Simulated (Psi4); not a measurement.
Single-point calculation of N2

N2, computed with PBE/cc-pVTZ, RKS (Psi4 1.11).

The geometry comes from this level: PBE0-D4/def2-TZVP.

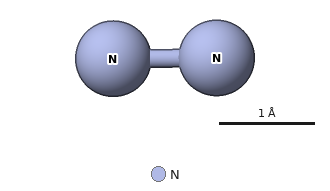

Fig. 1: The structure as given in the input (ball-and-stick view, seen on its broad side).

Summary:

- outcome: converged
- total energy: −109.446422 hartree
- basis functions: 60
- HOMO: −10.09 eV
- LUMO: −1.64 eV
- dipole moment: 0.00 D
- hardware: 1 thread of AMD EPYC (Zen 5), 16 GiB of memory available, shared host
- wall time: 2 s
- peak memory: 0.44 GiB

The input (job.inp):
```
memory 1600 mb

molecule mol {
  0 1
  N      0.465500    -0.150300     0.239800
  N     -0.465500     0.150300    -0.239800
  symmetry c1
}

set {
  puream true
  scf_type pk
  dft_radial_points 99
  dft_spherical_points 590
}

E = energy('pbe/cc-pVTZ')
print_variables()
```

Launched with:
```bash
psi4 job.inp job.out -n 1
```

Log:
```
Psi4 1.11 release

   => Loading Basis Set <=

    Name: CC-PVTZ
    Role: ORBITAL
    Keyword: BASIS

         ---------------------------------------------------------
                                   SCF
                              RKS Reference
                        1 Threads,   1525 MiB Core
         ---------------------------------------------------------

  ==> Geometry <==

    Molecular point group: c1
    Full point group: D_inf_h

    Geometry (in Angstrom), charge = 0, multiplicity = 1:

       Center              X                  Y                   Z               Mass
    ------------   -----------------  -----------------  -----------------  -----------------
         N            0.544779202980     0.000000000000     0.000000000000    14.003074004430
         N           -0.544779202980    -0.000000000000     0.000000000000    14.003074004430

  Running in c1 symmetry.

  Rotational constants: A = ************  B =      2.02816  C =      2.02816 [cm^-1]
  Rotational constants: A = ************  B =  60802.68807  C =  60802.68807 [MHz]
  Nuclear repulsion =   23.798341769446306

  Charge       = 0
  Multiplicity = 1
  Electrons    = 14
  Nalpha       = 7
  Nbeta        = 7

  ==> Algorithm <==

  SCF Algorithm Type is PK.
  DIIS enabled.
  MOM disabled.
  Fractional occupation disabled.
  Guess Type is SAD.
  Energy threshold   = 1.00e-06
  Density threshold  = 1.00e-06
  Integral threshold = 1.00e-12

  ==> Primary Basis <==

  Basis Set: CC-PVTZ
    Blend: CC-PVTZ
    Number of shells: 20
    Number of basis functions: 60
    Number of Cartesian functions: 70
    Spherical Harmonics?: true
    Max angular momentum: 3

  ==> DFT Potential <==

   => LibXC <=

    Version 7.1.2

   => Composite Functional: PBE <=

    PBE GGA Exchange-Correlation Functional

    Deriv               =              1
    GGA                 =           TRUE
    Meta                =          FALSE

    Exchange Hybrid     =          FALSE
    MP2 Hybrid          =          FALSE

   => Exchange Functionals <=

    1.0000     XC_GGA_X_PBE

   => Correlation Functionals <=

    1.0000     XC_GGA_C_PBE

   => LibXC Density Thresholds  <==

    XC_GGA_C_PBE:  1.00E-12
    XC_GGA_X_PBE:  1.00E-15

   => Molecular Quadrature <=

    Radial Scheme          =       TREUTLER
    Pruning Scheme         =           NONE
    Nuclear Scheme         =       TREUTLER

    Blocking Scheme        =         OCTREE
    BS radius alpha        =              1
    Pruning alpha          =              1
    Radial Points          =             99
    Spherical Points       =            590
    Total Points           =         109712
    Total Blocks           =            908
    Max Points             =            254
    Max Functions          =             60
    Weights Tolerance      =       1.00E-15

  ==> Integral Setup <==

  Using in-core PK algorithm.
   Calculation information:
      Number of atoms:                   2
      Number of AO shells:              20
      Number of primitives:             52
      Number of atomic orbitals:        70
      Number of basis functions:        60

      Integral cutoff                 1.00e-12
      Number of threads:                 1

  Performing in-core PK
  Using 3350730 doubles for integral storage.
  We computed 22155 shell quartets total.
  Whereas there are 22155 unique shell quartets.

  ==> DiskJK: Disk-Based J/K Matrices <==

    J tasked:                  Yes
    K tasked:                   No
    wK tasked:                  No
    Memory [MiB]:              960
    Schwarz Cutoff:          1E-12

  Cached 100.0% of DFT collocation blocks in 0.180 [GiB].

  Minimum eigenvalue in the overlap matrix is 1.1157043173E-03.
  Reciprocal condition number of the overlap matrix is 2.7342285449E-04.
    Using symmetric orthogonalization.

  ==> Pre-Iterations <==

  SCF Guess: Superposition of Atomic Densities via on-the-fly atomic UHF (no occupation information).

   -------------------------
    Irrep   Nso     Nmo
   -------------------------
     A         60      60
   -------------------------
    Total      60      60
   -------------------------

  ==> Iterations <==

                        Total Energy        Delta E     RMS |[F,P]|

   @RKS iter SAD:  -109.04165778273646   -1.09042e+02   0.00000e+00
   @RKS iter   1:  -109.37045845453734   -3.28801e-01   7.35640e-03 ADIIS/DIIS
   @RKS iter   2:  -109.38557949638366   -1.51210e-02   6.39896e-03 ADIIS/DIIS
   @RKS iter   3:  -109.44633750412981   -6.07580e-02   2.24945e-04 ADIIS/DIIS
   @RKS iter   4:  -109.44642155823600   -8.40541e-05   2.51182e-05 DIIS
   @RKS iter   5:  -109.44642236070723   -8.02471e-07   3.23539e-06 DIIS
   @RKS iter   6:  -109.44642237306644   -1.23592e-08   9.46698e-08 DIIS
  Energy and wave function converged.

  ==> Post-Iterations <==

   Electrons on quadrature grid:
      Ntotal   =   14.0000000235 ; deviation = 2.345e-08

    Orbital Energies [Eh]
    ---------------------

    Doubly Occupied:

       1A    -14.076554     2A    -14.075166     3A     -1.038530
       4A     -0.488336     5A     -0.425082     6A     -0.425082
       7A     -0.370889

    Virtual:

       8A     -0.060286     9A     -0.060286    10A      0.276456
      11A      0.363075    12A      0.363075    13A      0.388656
      14A      0.455617    15A      0.502778    16A      0.502778
      17A      0.648695    18A      0.786770    19A      0.786770
      20A      0.838351    21A      1.044200    22A      1.044200
      23A      1.215208    24A      1.215208    25A      1.627971
      26A      1.629443    27A      1.629443    28A      1.863458
      29A      2.658681    30A      2.658681    31A      2.832257
      32A      3.004092    33A      3.004092    34A      3.279696
      35A      3.372399    36A      3.372399    37A      3.505309
      38A      3.505309    39A      3.505763    40A      3.505763
      41A      3.876429    42A      3.991447    43A      3.991447
      44A      4.252764    45A      4.252764    46A      4.376981
      47A      4.376981    48A      4.387323    49A      4.387323
      50A      4.547296    51A      4.831349    52A      4.831349
      53A      4.906822    54A      4.906822    55A      5.004073
      56A      5.606922    57A      6.335425    58A      6.335425
      59A      6.403756    60A     16.041799

    Final Occupation by Irrep:
              A
    DOCC [     7 ]
    NA   [     7 ]
    NB   [     7 ]

  @RKS Final Energy:  -109.44642237306644

   => Energetics <=

    Nuclear Repulsion Energy =             23.7983417694463064
    One-Electron Energy =                -194.9660999098543925
    Two-Electron Energy =                  75.3110181126852183
    DFT Exchange-Correlation Energy =     -13.5896823453435545
    Empirical Dispersion Energy =           0.0000000000000000
    VV10 Nonlocal Energy =                  0.0000000000000000
    Total Energy =                       -109.4464223730664401

Computation Completed

Properties will be evaluated at   0.000000,   0.000000,   0.000000 [a0]

Properties computed using the SCF density matrix

 Multipole Moments:

 ------------------------------------------------------------------------------------
     Multipole            Electronic (a.u.)      Nuclear  (a.u.)        Total (a.u.)
 ------------------------------------------------------------------------------------

 L = 1.  Multiply by 2.5417464519 to convert [e a0] to [Debye]
 Dipole X            :         -0.0000000            0.0000000           -0.0000000
 Dipole Y            :          0.0000000            0.0000000            0.0000000
 Dipole Z            :         -0.0000000            0.0000000           -0.0000000
 Magnitude           :                                                    0.0000000

 ------------------------------------------------------------------------------------

	total time  =          1 seconds =       0.02 minutes

  Variable Map:
  ----------------------------------------------------------------------------
  "CURRENT ENERGY"              =>    -109.446422373066
  "CURRENT REFERENCE ENERGY"    =>    -109.446422373066
  "DD SOLVATION ENERGY"         =>       0.000000000000
  "DFT FUNCTIONAL TOTAL ENERGY" =>    -109.446422373066
  "DFT TOTAL ENERGY"            =>    -109.446422373066
  "DFT VV10 ENERGY"             =>       0.000000000000
  "DFT XC ENERGY"               =>     -13.589682345344
  "GRID ELECTRONS ALPHA"        =>       7.000000011726
  "GRID ELECTRONS BETA"         =>       7.000000011726
  "GRID ELECTRONS TOTAL"        =>      14.000000023453
  "NUCLEAR REPULSION ENERGY"    =>      23.798341769446
  "ONE-ELECTRON ENERGY"         =>    -194.966099909854
  "PCM POLARIZATION ENERGY"     =>       0.000000000000
  "PE ENERGY"                   =>       0.000000000000
  "SCF ITERATION ENERGY"        =>    -109.446422373066
  "SCF ITERATIONS"              =>       6.000000000000
  "SCF TOTAL ENERGY"            =>    -109.446422373066
  "TWO-ELECTRON ENERGY"         =>      75.311018112685
  "XC GRID RADIAL POINTS"       =>      99.000000000000
  "XC GRID SPHERICAL POINTS"    =>     590.000000000000
  "XC GRID TOTAL POINTS"        =>  109712.000000000000

  Array Variable Map:
  ----------------------------------------------------------------------------
  "CURRENT DIPOLE"              =>      -0.000000000010 ... -0.000000000000 1 by 3
  "SCF DIPOLE"                  =>      -0.000000000010 ... -0.000000000000 1 by 3
  "SCF TOTAL ENERGIES"          =>    -109.041657782736 ... -109.446422373066 1 by 7

    Psi4 run time: 0:00:01.38
```

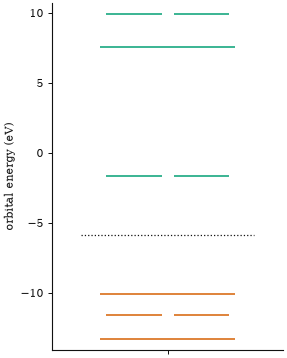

Fig. 2: Orbital energies near the frontier; the dotted line parts filled from empty levels, and levels within 0.02 eV of each other stand side by side. Highest filled −10.09 eV, lowest empty −1.64 eV, 8.45 eV apart.
